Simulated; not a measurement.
# Si, 64 atoms: a single-point run on CPU cores

Aim: the ground state of Si in a cell of 64 atoms at the typed geometry, and what it costs in time.

All numbers below are computed with an electronic-structure code early development (run time, single point, PBE, PAW).

**1. The cell**

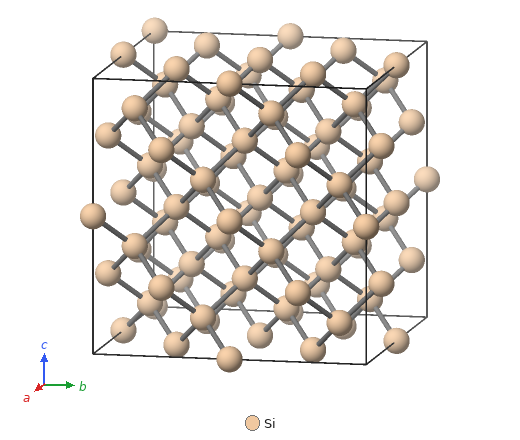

The cell, seen slightly off an axis (silicon light orange).

It holds 64 Si; a = 10.862 Å, b = 10.862 Å, c = 10.862 Å, α = 90.00°, β = 90.00°, γ = 90.00°; 20.02 Å³ an atom; space group P1.

The atoms stand a little off the sites of a more symmetric structure (Fd-3m at a tolerance of 0.3 Å), so results at this geometry aren't those of that ideal crystal.

**2. Running it**

input.yaml reads:

```yaml
crystal:
  lattice:
    - [10.8620, 0.0, 0.0]
    - [0.0, 10.8620, 0.0]
    - [0.0, 0.0, 10.8620]
  atoms:
    - { symbol: Si, position: [0.00920641, 0.00552384, 0.00276192] }
    - { symbol: Si, position: [0.12500000, 0.12500000, 0.12500000] }
    - { symbol: Si, position: [0.00000000, 0.25000000, 0.25000000] }
    - { symbol: Si, position: [0.12500000, 0.37500000, 0.37500000] }
    - { symbol: Si, position: [0.25000000, 0.00000000, 0.25000000] }
    - { symbol: Si, position: [0.37500000, 0.12500000, 0.37500000] }
    - { symbol: Si, position: [0.25000000, 0.25000000, 0.00000000] }
    - { symbol: Si, position: [0.37500000, 0.37500000, 0.12500000] }
    - { symbol: Si, position: [0.00000000, 0.00000000, 0.50000000] }
    - { symbol: Si, position: [0.12500000, 0.12500000, 0.62500000] }
    - { symbol: Si, position: [0.00000000, 0.25000000, 0.75000000] }
    - { symbol: Si, position: [0.12500000, 0.37500000, 0.87500000] }
    - { symbol: Si, position: [0.25000000, 0.00000000, 0.75000000] }
    - { symbol: Si, position: [0.37500000, 0.12500000, 0.87500000] }
    - { symbol: Si, position: [0.25000000, 0.25000000, 0.50000000] }
    - { symbol: Si, position: [0.37500000, 0.37500000, 0.62500000] }
    - { symbol: Si, position: [0.00000000, 0.50000000, 0.00000000] }
    - { symbol: Si, position: [0.12500000, 0.62500000, 0.12500000] }
    - { symbol: Si, position: [0.00000000, 0.75000000, 0.25000000] }
    - { symbol: Si, position: [0.12500000, 0.87500000, 0.37500000] }
    - { symbol: Si, position: [0.25000000, 0.50000000, 0.25000000] }
    - { symbol: Si, position: [0.37500000, 0.62500000, 0.37500000] }
    - { symbol: Si, position: [0.25000000, 0.75000000, 0.00000000] }
    - { symbol: Si, position: [0.37500000, 0.87500000, 0.12500000] }
    - { symbol: Si, position: [0.00000000, 0.50000000, 0.50000000] }
    - { symbol: Si, position: [0.12500000, 0.62500000, 0.62500000] }
    - { symbol: Si, position: [0.00000000, 0.75000000, 0.75000000] }
    - { symbol: Si, position: [0.12500000, 0.87500000, 0.87500000] }
    - { symbol: Si, position: [0.25000000, 0.50000000, 0.75000000] }
    - { symbol: Si, position: [0.37500000, 0.62500000, 0.87500000] }
    - { symbol: Si, position: [0.25000000, 0.75000000, 0.50000000] }
    - { symbol: Si, position: [0.37500000, 0.87500000, 0.62500000] }
    - { symbol: Si, position: [0.50000000, 0.00000000, 0.00000000] }
    - { symbol: Si, position: [0.62500000, 0.12500000, 0.12500000] }
    - { symbol: Si, position: [0.50000000, 0.25000000, 0.25000000] }
    - { symbol: Si, position: [0.62500000, 0.37500000, 0.37500000] }
    - { symbol: Si, position: [0.75000000, 0.00000000, 0.25000000] }
    - { symbol: Si, position: [0.87500000, 0.12500000, 0.37500000] }
    - { symbol: Si, position: [0.75000000, 0.25000000, 0.00000000] }
    - { symbol: Si, position: [0.87500000, 0.37500000, 0.12500000] }
    - { symbol: Si, position: [0.50000000, 0.00000000, 0.50000000] }
    - { symbol: Si, position: [0.62500000, 0.12500000, 0.62500000] }
    - { symbol: Si, position: [0.50000000, 0.25000000, 0.75000000] }
    - { symbol: Si, position: [0.62500000, 0.37500000, 0.87500000] }
    - { symbol: Si, position: [0.75000000, 0.00000000, 0.75000000] }
    - { symbol: Si, position: [0.87500000, 0.12500000, 0.87500000] }
    - { symbol: Si, position: [0.75000000, 0.25000000, 0.50000000] }
    - { symbol: Si, position: [0.87500000, 0.37500000, 0.62500000] }
    - { symbol: Si, position: [0.50000000, 0.50000000, 0.00000000] }
    - { symbol: Si, position: [0.62500000, 0.62500000, 0.12500000] }
    - { symbol: Si, position: [0.50000000, 0.75000000, 0.25000000] }
    - { symbol: Si, position: [0.62500000, 0.87500000, 0.37500000] }
    - { symbol: Si, position: [0.75000000, 0.50000000, 0.25000000] }
    - { symbol: Si, position: [0.87500000, 0.62500000, 0.37500000] }
    - { symbol: Si, position: [0.75000000, 0.75000000, 0.00000000] }
    - { symbol: Si, position: [0.87500000, 0.87500000, 0.12500000] }
    - { symbol: Si, position: [0.50000000, 0.50000000, 0.50000000] }
    - { symbol: Si, position: [0.62500000, 0.62500000, 0.62500000] }
    - { symbol: Si, position: [0.50000000, 0.75000000, 0.75000000] }
    - { symbol: Si, position: [0.62500000, 0.87500000, 0.87500000] }
    - { symbol: Si, position: [0.75000000, 0.50000000, 0.75000000] }
    - { symbol: Si, position: [0.87500000, 0.62500000, 0.87500000] }
    - { symbol: Si, position: [0.75000000, 0.75000000, 0.50000000] }
    - { symbol: Si, position: [0.87500000, 0.87500000, 0.62500000] }
basis:
  ecutwfc: 460 eV
kpoints:
  mp_grid: {grid: [1, 1, 1]}
hamiltonian:
  xc: pbe
  pseudopotentials: {kind: paw, source: dft}
scf:
  convergence: {dr2_threshold: 1.0e-11 eV}
  occupations: {method: fixed}
output:
  forces: true
  stress: true
```

Command:

```
> dft run input --backend cpu --threads 11 --events-out ev
```

The file ev holds the program's event stream: a line an event, wall_s in seconds from launch. This is an excerpt: events on set-up of hardware, phases and memory, routine notices, empty fields, the tables of k points, levels and occupations and some bookkeeping fields are left out, and numbers are rounded. Long arrays show their count and first entries.

ev:

```text
{"event":"step_started","wall_s":0.053,"data":{"kind":"scf"}}
{"event":"scf_started","wall_s":0.078,"data":{"index":0,"role":"production"}}
{"event":"setup","wall_s":0.123,"data":{"n_atoms":64,"n_el":256.0,"n_k":1,"n_k_mesh":1,"folded_by_time_reversal":false,"n_antiunitary_ops":0,"initial_density":"atomic_superposition","n_pw_gamma":28545,"n_alloc":1,"k_batch":1,"species":[{"symbol":"Si","nonlocal_form":{"tabulated_projectors":{"radial_projectors":[{"l":0,"count":2},{"l":1,"count":3},{"l":2,"count":1}]}}}],"paw_one_centre_angular_grids":[{"symbol":"Si","lebedev_points":590}],"projector_cells":{"n_cells":1,"n_pools":1,"resident_cells":1,"residency":"resident"},"max_iter":100,"dr2_threshold_ev":1e-11,"energy_gate_ev":0.0001,"density_gate_e_per_ang3":0.0001,"memory":{"phase":"scf loop","residency_gib":2.286929,"carriers":[{"label":"plane-wave basis","size_gib":0.02673,"class":"derived"},{"label":"ion tables","size_gib":0.179758,"class":"derived"},{"label":"hartree kernel","size_gib":0.003 [...]
{"event":"scf_iter","wall_s":0.642,"data":{"iter":1,"output_side_evaluated":false,"harris_foulkes_ev":-40685.333213,"e_count_term_ev":0.0,"delta":0.04633,"dr2_ev":25.67351,"dr2_onsite_ev":6.833701,"dr2_onsite_gated":true,"dr2_pauli_tau_gated":false,"ethr_ev":0.01005,"mixer_reset":false,"diag":{"n_sweeps_mean":2.0,"n_hpsi":920,"n_hpsi_hi":3,"max_res_ev":0.524291,"ethr_eff_ev":0.100454,"notcnv":0,"deferred":0,"dependent":0,"truncated":0,"double_width_solves":0,"n_k_pools":1,"n_density_pools":1,"spin_down_copied":false},"msr1":{"sigma":0.5,"beta_p":1.0},"discarded_pass":{"ethr_ev":0.1,"density_residual_energy_ev":25.716188}}}
{"event":"scf_iter","wall_s":0.838,"data":{"iter":2,"output_side_evaluated":false,"harris_foulkes_ev":-40681.810787,"e_count_term_ev":0.0,"abs_delta_harris_foulkes_plus_count_term_ev":3.522426,"delta":0.02877,"dr2_ev":10.472226,"dr2_onsite_ev":0.865758,"dr2_onsite_gated":true,"dr2_pauli_tau_gated":false,"band_drift_ev":0.214019,"ethr_ev":0.01003,"mixer_reset":false,"diag":{"n_sweeps_mean":2.0,"n_hpsi":486,"n_hpsi_hi":0,"max_res_ev":0.322158,"ethr_eff_ev":0.01003,"notcnv":0,"deferred":0,"dependent":0,"truncated":0,"double_width_solves":0,"n_k_pools":1,"n_density_pools":1,"spin_down_copied":false},"realised_step":{"norm":44816.193245,"residual_ratio":0.590579},"msr1":{"solve":{"alpha":1.162266,"effective_rank":1.0,"pred_reduction":0.504082,"tr_active":false,"ritz":{"n_memories":1,"values":[{"re":1.125284,"im":0.0,"residual":0.203997,"roundoff_amplifi [...]
{"event":"scf_iter","wall_s":1.026,"data":{"iter":3,"output_side_evaluated":false,"harris_foulkes_ev":-40679.467575,"e_count_term_ev":0.0,"abs_delta_harris_foulkes_plus_count_term_ev":2.343212,"delta":0.002608,"dr2_ev":0.109752,"dr2_onsite_ev":0.04741,"dr2_onsite_gated":true,"dr2_pauli_tau_gated":false,"band_drift_ev":0.350808,"ethr_ev":0.004091,"mixer_reset":false,"diag":{"n_sweeps_mean":2.0,"n_hpsi":472,"n_hpsi_hi":0,"max_res_ev":0.188391,"ethr_eff_ev":0.004091,"notcnv":0,"deferred":0,"dependent":0,"truncated":0,"double_width_solves":0,"n_k_pools":1,"n_density_pools":1,"spin_down_copied":false},"realised_step":{"norm":55806.918146,"residual_ratio":0.117736},"period2_ratio":1.896558,"msr1":{"solve":{"alpha":1.135737,"effective_rank":0.999895,"pred_reduction":0.77321,"tr_active":false,"ritz":{"n_memories":2,"values":[{"re":1.127874,"im":0.0,"residu [...]
[... 6 lines left out ...]
{"event":"scf_iter","wall_s":2.704,"data":{"iter":10,"output_side_evaluated":false,"harris_foulkes_ev":-40679.612489,"e_count_term_ev":0.0,"abs_delta_harris_foulkes_plus_count_term_ev":4.875e-10,"delta":3.958e-07,"dr2_ev":1.163e-09,"dr2_onsite_ev":2.747e-10,"dr2_onsite_gated":true,"dr2_pauli_tau_gated":false,"band_drift_ev":5.038e-06,"ethr_ev":5.259e-12,"mixer_reset":false,"diag":{"n_sweeps_mean":3.0,"n_hpsi":503,"n_hpsi_hi":0,"max_res_ev":0.01888,"ethr_eff_ev":5.259e-12,"notcnv":0,"deferred":0,"dependent":0,"truncated":0,"double_width_solves":0,"n_k_pools":1,"n_density_pools":1,"spin_down_copied":false},"realised_step":{"norm":1.586899,"residual_ratio":0.292307},"period2_ratio":0.792249,"msr1":{"solve":{"alpha":1.00572,"effective_rank":0.997783,"pred_reduction":0.502308,"tr_active":false,"ritz":{"n_memories":7,"values":[{"re":0.896344,"im":0.0,"re [...]
{"event":"scf_iter","wall_s":3.491,"data":{"iter":11,"output_side_evaluated":false,"harris_foulkes_ev":-40679.612489,"e_count_term_ev":0.0,"abs_delta_harris_foulkes_plus_count_term_ev":1.332e-08,"delta":7.766e-08,"dr2_ev":6.053e-11,"dr2_onsite_ev":1.073e-11,"dr2_onsite_gated":true,"dr2_pauli_tau_gated":false,"band_drift_ev":2.498e-06,"ethr_ev":1e-12,"mixer_reset":false,"diag":{"n_sweeps_mean":17.0,"n_hpsi":1525,"n_hpsi_hi":224,"max_res_ev":5.471e-06,"ethr_eff_ev":1e-12,"notcnv":0,"deferred":0,"dependent":0,"truncated":0,"double_width_solves":0,"n_k_pools":1,"n_density_pools":1,"spin_down_copied":false},"realised_step":{"norm":0.608796,"residual_ratio":0.222658},"period2_ratio":1.597263,"msr1":{"solve":{"alpha":1.047711,"effective_rank":0.998486,"pred_reduction":0.479131,"tr_active":false,"ritz":{"n_memories":7,"values":[{"re":0.89469,"im":0.0,"resi [...]
{"event":"scf_iter","wall_s":5.832,"data":{"iter":12,"free_energy_ev":-40679.612489,"output_side_evaluated":true,"harris_foulkes_ev":-40679.612489,"e_count_term_ev":0.0,"abs_delta_harris_foulkes_plus_count_term_ev":3.638e-11,"delta":1.092e-08,"dr2_ev":2.123e-12,"dr2_onsite_ev":4.595e-13,"dr2_onsite_gated":true,"dr2_pauli_tau_gated":false,"band_drift_ev":5.748e-07,"ethr_ev":1e-12,"mixer_reset":false,"diag":{"n_sweeps_mean":2.0,"n_hpsi":847,"n_hpsi_hi":231,"max_res_ev":2.146e-06,"ethr_eff_ev":1.039e-12,"notcnv":0,"deferred":0,"dependent":0,"truncated":0,"double_width_solves":0,"n_k_pools":1,"n_density_pools":1,"spin_down_copied":false},"discarded_pass":{"ethr_ev":1e-12,"density_residual_energy_ev":2.181e-12}}}
{"event":"scf_done","wall_s":5.832,"data":{"n_iterations":12,"n_hpsi":9674,"n_hpsi_bands":1029,"free_energy_ev":-40679.612489,"lagrangian_ev":-40679.612489,"components":{"e_band":318.43605,"e_kinetic":2723.267709,"e_local":-1966.301911,"e_nonlocal":1736.079074,"e_hartree":488.953362,"e_xc":-3766.592753,"e_vxc":-2830.007193,"e_exx":0.0,"e_hubbard":0.0,"e_vhub":0.0,"e_paw":-32582.762699,"e_vpaw":-322.508361,"e_augmentation_tail":-1.266e-06,"e_vtau":0.0,"e_constraint_dc":0.0,"e_ewald":-7312.255269,"e_disp":0.0,"e_smearing":0.0,"e_veff_alias":0.0,"e_penalty":0.0},"n_electrons":256.0,"fermi_energy_ev":6.308689,"magnetization_mub":0.0,"absolute_magnetization_mub":0.0,"missing_band_search":"by_band_table","greatest_one_centre_occupation":{"electrons":0.505475,"limit":2.0,"site":1,"element":"Si","l":0},"post_processed":false,"stopped_at_budget":false,"ns_h [...]
{"event":"finished","wall_s":5.836,"data":{"n_pw":28545,"n_kpoints":1,"n_symmetry_ops":1,"n_electrons":256.0,"fermi_energy_ev":6.308689,"magnetization_mub":0.0,"absolute_magnetization_mub":0.0,"missing_band_search":"by_band_table","greatest_one_centre_occupation":{"electrons":0.505475,"limit":2.0,"site":1,"element":"Si","l":0},"n_iterations":12,"n_hpsi":9674,"n_hpsi_bands":1029,"eigensolver":"davidson","preconditioner":"Resta","mixing_algorithm":"MSR1","scf_correction_max_component_ev_ang":1.888e-06,"stress_scf_correction":{"not_covered":{"one_centre":true,"spin_polarization_response":false,"moment_direction_response":false,"hubbard_occupation_response":false}},"stress_pulay_correction":{"not_covered":{"density":false,"exchange":false}},"dielectric_reading":{"verdict":"not_negative","readings":[{"re":0.896328,"abs_im":0.0,"n_memories":7},{"re":0.90 [...]
{"event":"step_finished","wall_s":5.843,"data":{"kind":"scf"}}
```

Run time: 5.9 s. Hardware: 11 threads of Arm Neoverse V2 (Grace), shared host; peak memory 1.8 GiB. 

**3. Derived from the events**

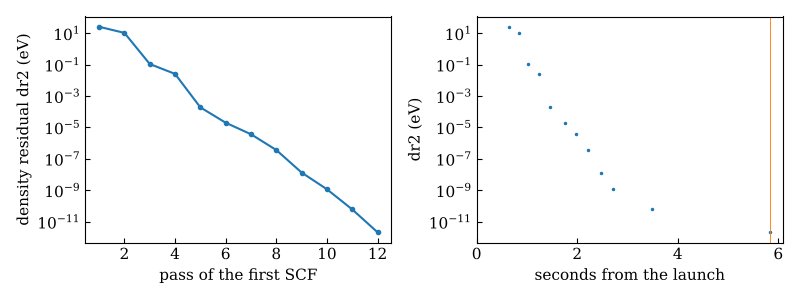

Density residual in the first SCF (left) and of all passes against time (right; orange lines mark finished steps).

Where the time went, from the events:

```tsv
stage	seconds	share (%)
start-up	0.078	1
first SCF	5.8	98
all after it	0.011	0
```

**4. Outcome**

| quantity | value |
| --- | --- |
| time per pass of the first SCF | 0.48 s |
| free energy | -40679.6125 eV (-635.6189 eV/atom) |
| electrons solved for | 256 |
| SCF passes in all | 12 |
| gap on the k mesh | 0.65 eV |
| largest force | 1.815 eV/Å |
| pressure | 2.89 GPa |
| wall time | 5.9 s (11 threads of Arm Neoverse V2 (Grace), shared host) |

**Reading.** Of the time up to the last event, 98 % went to the first SCF. Force components up to 1.43 eV/Å show that the atoms are not at rest in this geometry. The k sampling stands for a supercell only 11 Å thick at its thinnest, so the values belong to these settings.
